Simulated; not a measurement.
# NaLuS₂: crystal structure

NaLuS₂ in the tetragonal space group P4̄m2, a = 4.140 Å and c = 6.530 Å. Cell and atoms were relaxed with PBEsol.

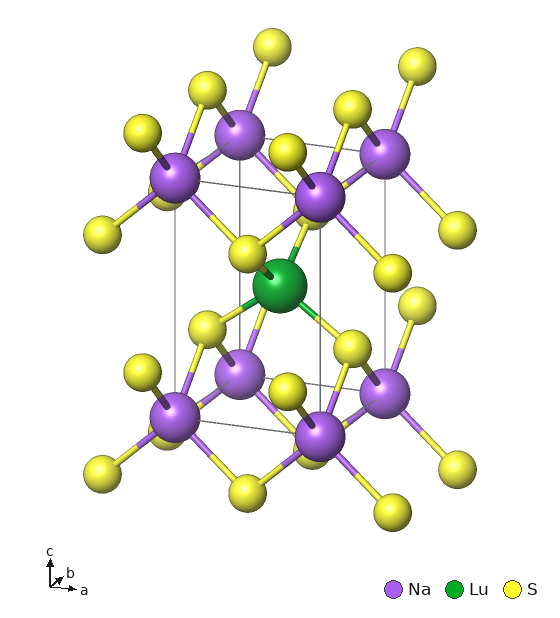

Thin lines mark the conventional cell. Atoms beyond the cell are drawn where they complete the neighbours of those inside.

**By how many S atoms is Na surrounded, and in which shape?** Four S, at the corners of a distorted tetrahedron, 2.75 Å away.

**How many S atoms surround each Lu, and how are they arranged?** Four S, at the corners of a regular tetrahedron, 2.53 Å away.

The structure was constructed for the calculation and doesn't come from an experiment.

Cost of the run (cell relaxation, PBEsol, NaLuS2, 4 atoms, k-mesh 6×6×4, cutoff 420 eV): 33 s of wall time on 2 threads of Intel Xeon Platinum 8259CL at 2.50GHz (Skylake/Cascade Lake), shared host.
